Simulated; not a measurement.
C$_{4}$H$_{12}$OSi: several calculations on one system

### Relaxation

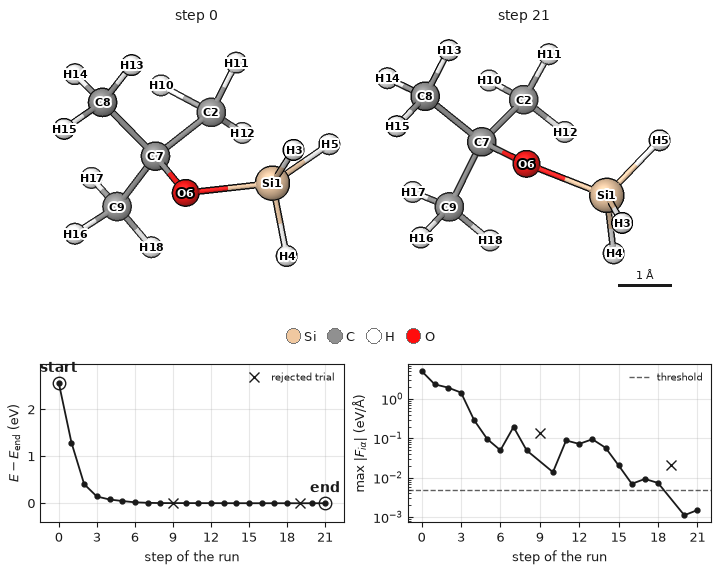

First and last geometry of a relaxation of C₄H₁₂OSi (started from a transition state, displaced along its imaginary mode), with the history of the run. Style: ball-and-stick. Shown at a tilt.

These are results of RKS PBE0-D4/def2-TZVP, not measurements. Set-up: force threshold 0.005 eV/Å; at most 200 steps.

Question: Did the run converge, and what did it change?

Answer: It converged. After 19 accepted moves (21 points after the start) the energy has fallen by 2.564 eV. Largest force component: 5.1 eV/Å at the start, 0.0015 eV/Å at the end. The line search rejected the trial steps at points 9, 19 of the run, counted from 0. The atom that moves furthest after the best rigid fit is H3 (1.40 Å). By element the largest moves are H 1.40 Å, O 0.63 Å, C 0.47 Å, Si 0.31 Å. Some distances before and after: Si1–C2 2.373 → 3.143 Å, Si1–C7 2.385 → 2.768 Å, C2–H10 1.235 → 1.092 Å, C2–C7 1.601 → 1.521 Å. Bond angles that change, for instance: H5–Si1–O6 147.2° → 112.3°, Si1–O6–C7 100.0° → 128.7°, C7–C2–H10 87.8° → 110.5°. Among other motions, groups turn about Si1–O6 by about 60°, O6–C7 by about 30°.

### Relaxation

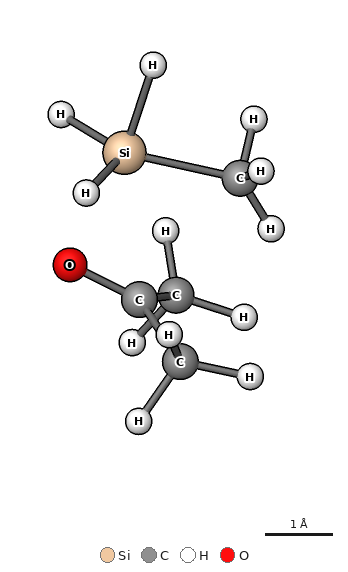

Starting structure of C4H12OSi (started from a transition state, displaced along its imaginary mode). The picture is a ball-and-stick view, seen from a free direction.

Theory: RKS PBE0-D4/def2-TZVP.

The input:
```yaml
crystal:
  periodic: [false, false, false]
  atoms:
    - {symbol: Si, position_ang: [-1.497076, -0.338529, 0.910449]}
    - {symbol: C, position_ang: [0.258690, -0.558935, 1.380181]}
    - {symbol: H, position_ang: [-2.241788, 0.960566, 1.046471]}
    - {symbol: H, position_ang: [-2.106408, -1.412449, 0.036458]}
    - {symbol: H, position_ang: [-1.933712, -0.972807, 2.249827]}
    - {symbol: O, position_ang: [-1.155204, 0.569013, -0.925527]}
    - {symbol: C, position_ang: [0.043597, 0.451948, -0.902219]}
    - {symbol: C, position_ang: [0.919536, 1.612614, -0.514605]}
    - {symbol: C, position_ang: [0.660927, -0.785694, -1.512773]}
    - {symbol: H, position_ang: [1.110763, -0.421445, 0.933199]}
    - {symbol: H, position_ang: [0.193491, -0.061506, 2.298600]}
    - {symbol: H, position_ang: [0.137629, -1.653032, 1.560648]}
    - {symbol: H, position_ang: [0.505233, 2.210584, 0.307754]}
    - {symbol: H, position_ang: [1.968205, 1.373380, -0.338875]}
    - {symbol: H, position_ang: [0.847761, 2.235128, -1.424556]}
    - {symbol: H, position_ang: [0.573262, -0.571098, -2.597713]}
    - {symbol: H, position_ang: [1.695618, -0.988684, -1.225784]}
    - {symbol: H, position_ang: [0.019378, -1.649153, -1.281536]}
basis:
  gaussian: {orbitals: def2-TZVP}
hamiltonian: {xc: pbe0, dispersion: d4}
relax: {f_tol: 0.005, max_steps: 200}
```

Launched with:
```bash
dft run in.yaml --threads 4 --pin off --events-out ev --progress --plain --max-ram 46080MiB --backend cuda --devices 0, --max-vram 37GiB
```

Question: What does the optimiser find from here?

Answer: After 92 accepted moves (104 points after the start) the energy has fallen by 2.111 eV. Largest force component: 4.6 eV/Å at the start, 0.0035 eV/Å at the end. The line search rejected the trial steps at points 10, 25, 34, 35, 41, 55, 57, 64 and more of the run, counted from 0. The forces were under the threshold at step 50 (counted from 0), but the run went on from there. The atom that moves furthest after the best rigid fit is O6 (3.00 Å). By element the largest moves are O 3.00 Å, H 2.27 Å, C 1.43 Å, Si 0.53 Å. Among the contacts that change: Si1–O6 2.076 → 3.518 Å, Si1–C7 2.507 → 3.714 Å, C2–H10 0.972 → 1.092 Å, Si1–H5 1.545 → 1.490 Å. Among the angles between lasting bonds that change: Si1–C2–H10 134.9° → 109.8°, C2–Si1–H5 90.0° → 111.2°, Si1–C2–H12 93.2° → 110.7°. Among other motions, groups turn about C7–C8 by about 35°, C7–C9 by about 35°. The run took about 130 s of wall time on a shared GPU.

Step by step:

| step | E − E(0), eV | largest force component, eV/Å | note |
| --- | --- | --- | --- |
| 0 | 0.0000 | 4.6030 |  |
| 1 | -0.9793 | 1.3208 |  |
| 2 | -1.5126 | 1.2248 |  |
| 3 | -1.7831 | 1.6090 |  |
| 4 | -1.9233 | 1.0012 |  |
| 5 | -1.9628 | 0.4625 |  |
| 6 | -1.9830 | 0.1485 |  |
| 7 | -1.9882 | 0.6756 |  |
| 8 | -2.0077 | 0.2482 |  |
| 9 | -2.0233 | 0.1347 |  |
| 10 | -2.0125 | 0.5243 | rejected |
| 15 | -2.0355 | 0.0096 |  |
| 20 | -2.0425 | 0.0523 |  |
| 25 | -2.0536 | 0.3903 | rejected |
| 30 | -2.0621 | 0.2959 |  |
| 35 | -1.6898 | 2.6157 | rejected |
| 40 | -2.0755 | 0.0696 |  |
| 45 | -2.0806 | 0.0875 |  |
| 50 | -2.0850 | 0.0037 |  |
| 55 | -2.0887 | 0.2815 | rejected |
| 59 | -2.0917 | 0.0503 |  |
| 64 | -2.0913 | 0.4283 | rejected |
| 69 | -2.0970 | 0.1625 |  |
| 74 | -2.0984 | 0.0344 |  |
| 79 | -2.0990 | 0.0494 |  |
| 84 | -2.0988 | 0.1793 | rejected |
| 89 | -2.1013 | 0.0727 |  |
| 94 | -2.1036 | 0.0857 |  |
| 99 | -2.1090 | 0.0752 |  |
| 104 | -2.1111 | 0.0035 |  |

Final geometry:

```xyz
18

Si   -1.6625   -0.7312    1.2334
C    -0.4120   -0.7910    2.6165
H    -1.5503    0.5413    0.4639
H    -1.4780   -1.8560    0.2775
H    -3.0540   -0.8030    1.7609
O     1.5634   -0.4094   -0.1315
C     1.1101    0.2542   -1.0328
C     1.1683    1.7571   -1.0157
C     0.4454   -0.3784   -2.2244
H     0.5969   -0.7251    2.2051
H    -0.5626    0.0376    3.3120
H    -0.5004   -1.7249    3.1760
H     1.6807    2.1028   -0.1200
H     1.6832    2.1280   -1.9063
H     0.1541    2.1659   -1.0413
H    -0.5973   -0.0525   -2.2799
H     0.9300   -0.0528   -3.1490
H     0.4847   -1.4628   -2.1443
```

After the run, drawn alike:

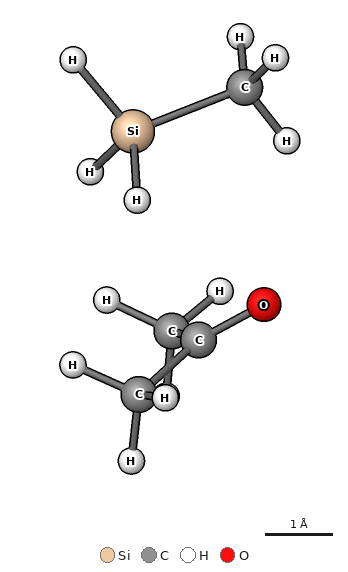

### Reaction

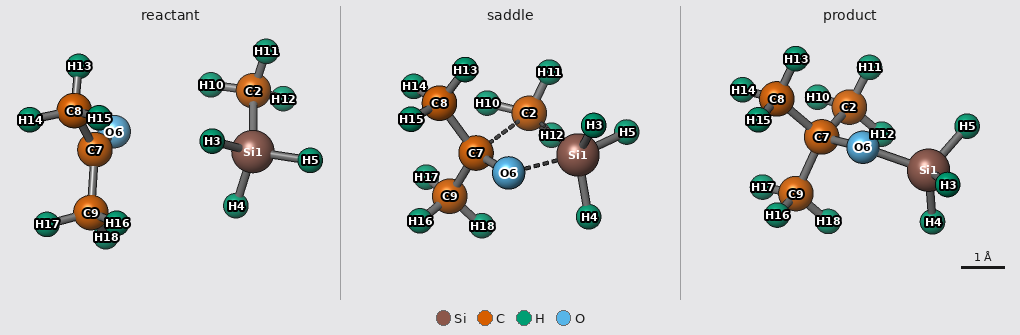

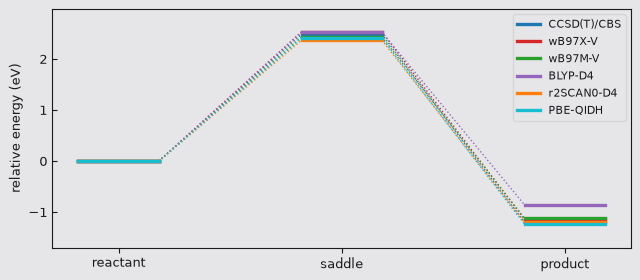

A reaction step of C4H12OSi, with its energy diagram. The picture is a ball-and-stick view, seen at a tilt. Dashed sticks mark bonds that form or break.

Stationary points at PBE0-D4/def2-TZVP, single-point energies with CCSD(T)/CBS, wB97X-V, wB97M-V, BLYP-D4, r2SCAN0-D4, PBE-QIDH (def2-TZVPP where no basis is named). The energies are electronic, without zero-point or thermal terms, and both ends are the minima reached downhill from the saddle, with any fragments still in contact. CCSD(T)/CBS stands for a frozen-core estimate: MP2 correlation extrapolated from def2-TZVPP and def2-QZVPP, CCSD(T) minus MP2 from the smaller set.

### Describe the step and its energetics.

Counted by bonded pieces, the reactant holds CH₆Si + C₃H₆O and the product holds C₄H₁₂OSi. From the reactant over the saddle to the product, bonds form: Si1–O6 (3.52 → 1.87 → 1.64 Å), C2–C7 (4.09 → 2.05 → 1.52 Å). A bond breaks: Si1–C2 (1.87 → 2.10 → 3.14 Å). The saddle has one imaginary mode, 629i cm⁻¹. With CCSD(T)/CBS the barrier is 2.49 eV from the reactant and 3.69 eV from the product, and the product lies 1.20 eV below the reactant.

```csv
level,barrier from the reactant (eV),barrier from the product (eV),the product less the reactant (eV)
CCSD(T)/CBS,2.49,3.69,−1.20
wB97X-V,2.53,3.67,−1.14
wB97M-V,2.43,3.56,−1.12
BLYP-D4,2.53,3.39,−0.86
r2SCAN0-D4,2.37,3.56,−1.19
PBE-QIDH,2.41,3.65,−1.24
```

Against CCSD(T)/CBS, BLYP-D4 comes closest on the barrier from the reactant (+0.04 eV) and r2SCAN0-D4 misses most (−0.12 eV).

Limits of the set-up: the start holds two separate molecules, 2.5 Å apart at their closest, whose relative position is a soft coordinate.

Hardware used for the timed runs behind this: one NVIDIA H100 GPU, with 4 threads of AMD EPYC 7R13. The hosts and some GPUs were shared, and the program was a development build.
